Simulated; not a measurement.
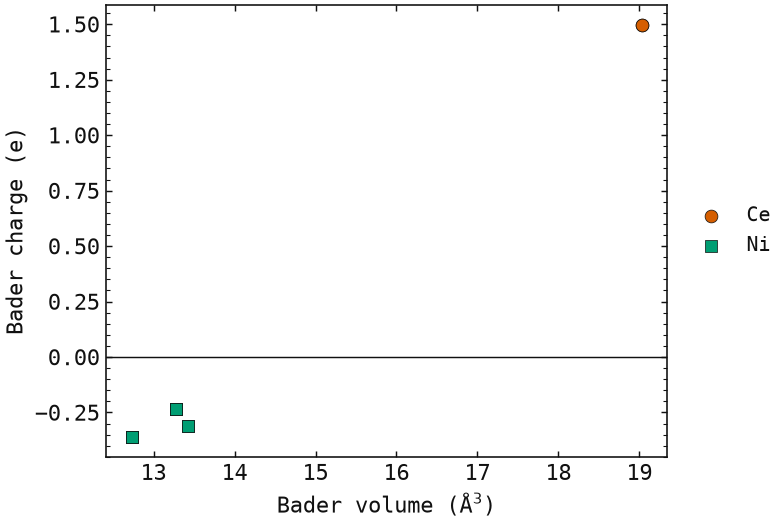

Bader charges of the atoms (positive: electrons lost), against the volumes of their basins.

System: CeNi₅, space group P6/mmm, 12 atoms in the cell.

```cif
data_structure
_symmetry_space_group_name_H-M 'P6/mmm'
_symmetry_Int_Tables_number 191
_cell_length_a 4.9610
_cell_length_b 4.9610
_cell_length_c 3.9640
_cell_angle_alpha 90.000
_cell_angle_beta 90.000
_cell_angle_gamma 120.000
_cell_volume 84.49
loop_
_atom_site_label
_atom_site_type_symbol
_atom_site_symmetry_multiplicity
_atom_site_Wyckoff_symbol
_atom_site_fract_x
_atom_site_fract_y
_atom_site_fract_z
_atom_site_occupancy
Ni1 Ni 3 g 0.50000 0.00000 0.50000 1
Ce1 Ce 1 a 0.00000 0.00000 0.00000 1
Ni2 Ni 2 c 0.33333 0.66667 0.00000 1
```

Computed with an electronic-structure code: DFT with PBE, PAW plane waves, Ueff = 3.58 eV on Ni d, spin-polarised, 4×2×5 k mesh, 420 eV cutoff.

**Which way does charge flow, and how much?**

The Bader charges are Ce +1.50 e and Ni from −0.36 to −0.23 e. Electrons move from Ce to Ni, 3.0 e a cell.

**Which atoms take the most room?**

Ce has the largest basins, 19.0 Å³ on average, and Ni the smallest, 13.1 Å³.

This magnetic state lies 16 meV an atom above the lowest one found. The structure was built from a prototype or by substitution, so it need not be a known phase.

Timing: the run behind this (12 atoms in its input) needed 2.1 min of wall time on 2 threads (processor not recorded). The program was a development build.
